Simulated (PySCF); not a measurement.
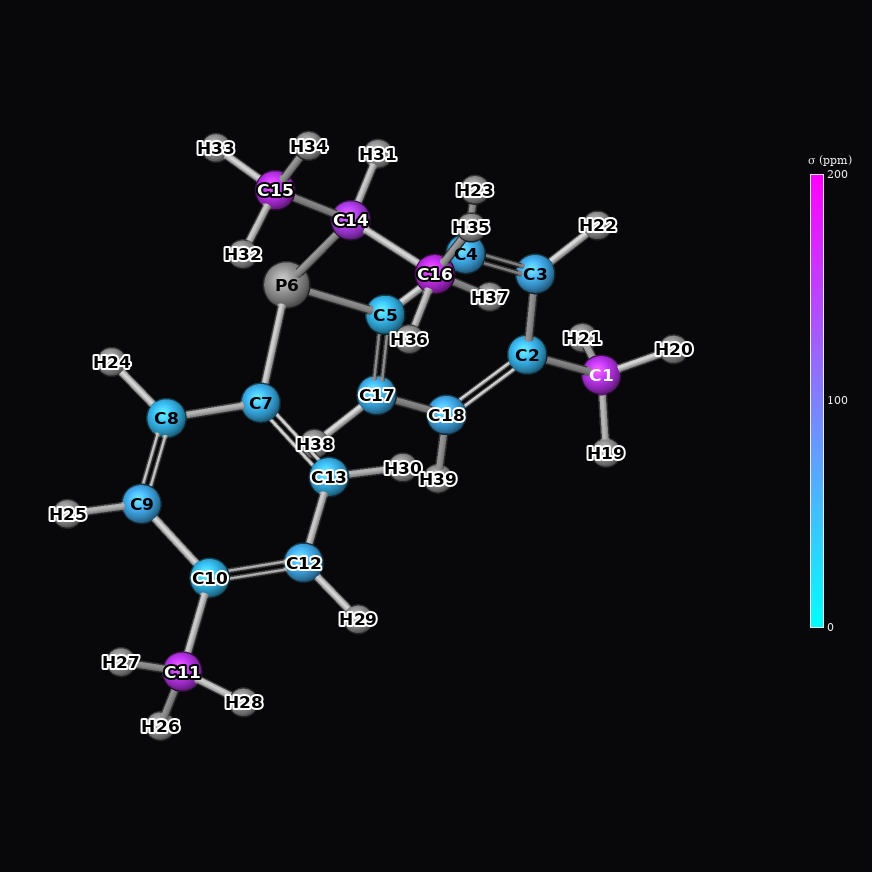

Atoms are coloured by their isotropic NMR shieldings (C only, the others grey). The geometry was computed by an optimisation with PBE0-D3(BJ)/def2-SVP. No frequency run is at hand to confirm it as a minimum. Properties computed with GIAO KT3/pcSseg-2 NMR shielding, non-relativistic, gas phase (PySCF 2.14.0).

> Which C atom is the most shielded (lowest chemical shift)?

C16 (164.0 ppm).

> Which C atom is the least shielded (highest chemical shift)?

C10 (43.4 ppm).

> How wide is the range of C shifts?

120.6 ppm.

List the isotropic NMR shieldings of the C atoms.

| atom | σ (ppm) |
| --- | --- |
| C1 | 157.6 |
| C2 | 47.0 |
| C3 | 54.8 |
| C4 | 53.7 |
| C5 | 44.9 |
| C7 | 49.9 |
| C8 | 44.8 |
| C9 | 55.3 |
| C10 | 43.4 |
| C11 | 157.4 |
| C12 | 55.3 |
| C13 | 47.6 |
| C14 | 149.8 |
| C15 | 159.9 |
| C16 | 164.0 |
| C17 | 50.9 |
| C18 | 54.9 |

Timing: the KT3/pcSseg-2 NMR shielding run behind this (39 atoms in its input) took 51 s on 4 threads of Arm Neoverse V1, with a peak memory of 2.7 GiB. The host was shared, so the time is rough.
